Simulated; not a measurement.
# STM images of two layers of TiSi₂N₄

Constant-current images of two layers of TiSi₂N₄, simulated with r²SCAN-D4, 24 × 24 k-points in the plane, at a sample bias of −3 V and +3 V. Heights count from the topmost atom.

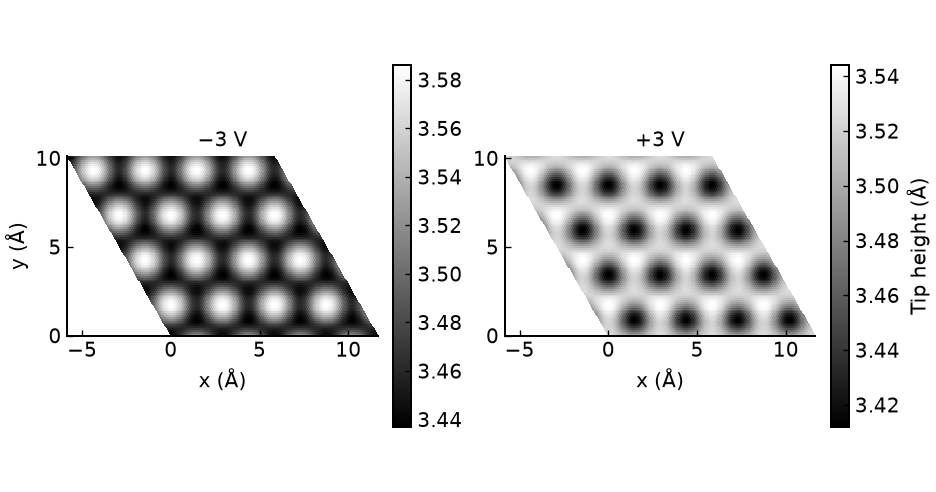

At −3 V, where electrons tunnel out of filled states of the sample, the tip stands highest over an N atom of the outermost layer, and its height varies by 0.15 Å. At +3 V, where electrons tunnel into empty states of the sample, the tip stands highest over an N atom of the outermost layer, and its height varies by 0.13 Å. Both polarities show the maximum at the same kind of site. The images rest on the density of states at the tip's centre (Tersoff–Hamann), without a real tip's shape or forces. Whether such a sheet can be made isn't tested here.

Cost of the run (SCF and DOS, r2SCAN-D4, TiSi2N4, 14 atoms, k-mesh 24×24×1, cutoff 500 eV): 84 s of wall time on 4 threads of Arm Neoverse V2, shared host.
